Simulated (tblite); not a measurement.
# CHBF4 (SMILES FBC(F)(F)F): GFN1-xTB

Aim: the vertical singlet–triplet gap of CHBF4 at GFN1-xTB, from 2 runs. 

The results are computed with tblite 0.8.0.

18 further runs of the same task are left out: 18 set aside as unsound or not needed.

### 1 The system as given

CHBF4: 7 atoms, total charge 0, spin state singlet. As SMILES, `FBC(F)(F)F`. Geometry: relaxed at GFN2-xTB.

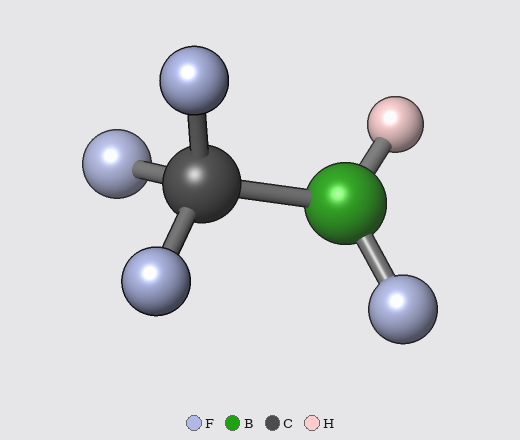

Viewed from a chosen angle; fluorine light blue, boron green, carbon dark grey, hydrogen pink.

### 2 Energy and forces at GFN1-xTB

run.py

```python
"""GFN1-xTB energy and gradient"""
import json
import numpy as np
from tblite.interface import Calculator

symbols = ["F", "B", "C", "F", "F", "F", "H"]
numbers = np.array([9, 5, 6, 9, 9, 9, 1])
positions = np.array([
    [-0.280700, -1.930220, 0.137960],
    [0.414500, -0.849540, 0.276780],
    [-0.261260, 0.568070, -0.178570],
    [-1.515230, 0.479140, -0.653090],
    [0.460380, 1.174930, -1.146840],
    [-0.313190, 1.447990, 0.845970],
    [1.495510, -0.890370, 0.717790],
]) / 0.5291772

calculator = Calculator("GFN1-xTB", numbers, positions, charge=0, uhf=0)
calculator.set("verbosity", 0)
calculator.set("accuracy", 0.1)
calculator.add("spin-polarization", 1.0)
result = calculator.singlepoint()

print(f"Energy: {result.get('energy'):.8f} Eh")
eps = np.atleast_2d(result.get("orbital-energies")) * 27.211386
occ = np.atleast_2d(result.get("orbital-occupations"))
filled = occ.sum(axis=0) if eps.shape[0] == 1 else occ[0]
homo = np.nonzero(filled > 0.5)[0].max()
print(f"HOMO {eps[0, homo]:.4f} eV")
if homo + 1 < eps.shape[1]:
    print(f"LUMO {eps[0, homo + 1]:.4f} eV, gap {eps[0, homo + 1] - eps[0, homo]:.4f} eV")
mu = result.get("dipole") * 2.541746
print(f"|mu|: {np.linalg.norm(mu):.4f} D, components " + " ".join(f"{c:.4f}" for c in mu))
q = result.get("charges")
g = result.get("gradient")
print("atom     charge      dE/dx        dE/dy        dE/dz   (Eh/bohr)")
for i, s in enumerate(symbols):
    print(f"{s:<2}{i + 1:<3} {q[i]:9.4f} {g[i, 0]:12.7f} {g[i, 1]:12.7f} {g[i, 2]:12.7f}")
print(f"gradient norm {np.linalg.norm(g):.6f} Eh/bohr")
out = {k: np.asarray(result.get(k)).tolist() for k in ("energy", "gradient", "charges", "dipole", "orbital-energies", "orbital-occupations")}
out.update(symbols=symbols, positions=(positions * 0.529177210903).tolist())
json.dump(out, open("results.json", "w"))
```

Command:

```sh
$ python run.py
```

The log of the run:

```text
Energy: -24.65162165 Eh
HOMO -13.5599 eV
LUMO -8.8545 eV, gap 4.7053 eV
|mu|: 2.4394 D, components 1.5177 -1.7185 0.8329
atom     charge      dE/dx        dE/dy        dE/dz   (Eh/bohr)
F 1     -0.2287    0.0095927    0.0144530    0.0020137
B 2      0.4580   -0.0037874   -0.0252224    0.0016025
C 3      0.5686    0.0044017   -0.0047234    0.0024110
F 4     -0.2455   -0.0030994    0.0031027   -0.0016355
F 5     -0.2546   -0.0007448    0.0049198   -0.0030500
F 6     -0.2548   -0.0021394    0.0055031    0.0005587
H 7     -0.0430   -0.0042234    0.0019672   -0.0019004
gradient norm 0.033496 Eh/bohr
```

Wall time 0.35 s (1 thread of Intel Xeon at 2.50GHz (Skylake/Cascade Lake), shared host).

### 3 The triplet, same level

calc.py

```python
"""GFN1-xTB energy and gradient with ASE"""
import json
import numpy as np
from ase import Atoms
from ase.units import Bohr
from tblite.ase import TBLite
from ase.units import Hartree
from ase.units import Debye

molecule = Atoms(["F", "B", "C", "F", "F", "F", "H"], positions=Bohr * np.array([
    [-0.530446, -3.647587, 0.260707],
    [0.783291, -1.605398, 0.523038],
    [-0.493710, 1.073497, -0.337448],
    [-2.863370, 0.905443, -1.234161],
    [0.869992, 2.220296, -2.167214],
    [-0.591843, 2.736305, 1.598652],
    [2.826104, -1.682555, 1.356427],
]))
start = molecule.get_positions()

molecule.calc = TBLite(
    method="GFN1-xTB",
    multiplicity=3,
    accuracy=0.1,
    spin_polarization=1.0,
)
print(f"Energy: {molecule.get_potential_energy() / Hartree:.6f} Eh")
print(f"Dipole: {np.linalg.norm(molecule.get_dipole_moment()) / Debye:.4f} D")
print("Charges:", np.round(molecule.get_charges(), 4))
print("Forces (eV/angstrom):")
for a, F in zip(molecule, molecule.get_forces()):
    print(f"{a.symbol:<2} {F[0]:11.6f} {F[1]:11.6f} {F[2]:11.6f}")
json.dump(dict(energy=molecule.get_potential_energy(), forces=molecule.get_forces().tolist(), dipole=molecule.get_dipole_moment().tolist(), charges=molecule.get_charges().tolist(),
               symbols=molecule.get_chemical_symbols(), start=start.tolist(), final=molecule.positions.tolist()), open("results.json", "w"))
```

Command:

```sh
$ python calc.py
```

The log of the run:

```text
------------------------------------------------------------
  cycle        total energy    energy error   density error
------------------------------------------------------------
      1     -24.09839278712  -2.4168355E+01   5.1247313E-01
      2     -24.44873450755  -3.5034172E-01   2.7657627E-01
      3     -24.45908326204  -1.0348754E-02   1.4777790E-01
      4     -24.46697358209  -7.8903200E-03   3.8791875E-02
      5     -24.47087540883  -3.9018267E-03   5.4212538E-03
      6     -24.47093778039  -6.2371554E-05   2.2024344E-03
      7     -24.47093771653   6.3858213E-08   6.1650939E-04
      8     -24.47093831268  -5.9615770E-07   2.1364093E-04
      9     -24.47093841162  -9.8937363E-08   6.7387988E-05
     10     -24.47093841048   1.1466632E-09   3.9669565E-05
     11     -24.47093841726  -6.7868413E-09   9.0120318E-06
     12     -24.47093841752  -2.6156499E-10   1.5979124E-06
------------------------------------------------------------

 total:                                   0.012 sec
Energy: -24.470938 Eh
Dipole: 1.9563 D
Charges: [-0.2256  0.1525  0.6216 -0.1964 -0.2266 -0.2268  0.1012]
Forces (eV/angstrom):
F    -2.250044   -3.628608   -0.429509
B     0.969148    3.520718   -0.068365
C    -0.285555    0.247232   -0.117224
F     0.799000   -0.559785    0.380062
F     0.133649    0.064551    0.104737
F     0.185479    0.031328   -0.012374
H     0.448323    0.324564    0.142674
```

It took 0.48 s on 1 thread of Intel Xeon at 2.50GHz (Skylake/Cascade Lake), shared host.

### 4 What came out

Level: GFN1-xTB.

```
                                        quantity         value
                           singlet: total energy  -24.65162 Eh
                          singlet: dipole moment        2.44 D
                            singlet: HOMO energy     -13.56 eV
                            singlet: LUMO energy      -8.85 eV
                          singlet: HOMO–LUMO gap       4.71 eV
               singlet: largest force on an atom    1.314 eV/Å
                           triplet: total energy  -24.47094 Eh
                          triplet: dipole moment        1.96 D
               triplet: largest force on an atom    4.291 eV/Å
vertical energy of the triplet above the singlet      4.917 eV
```

In words: At this shape the triplet lies 4.92 eV (113 kcal/mol) above the singlet. The largest force (singlet) is 1.31 eV/Å: the shape isn't a stationary point for this species at this level. Mulliken charges (triplet) run from -0.23 on F6 to +0.62 on C3.
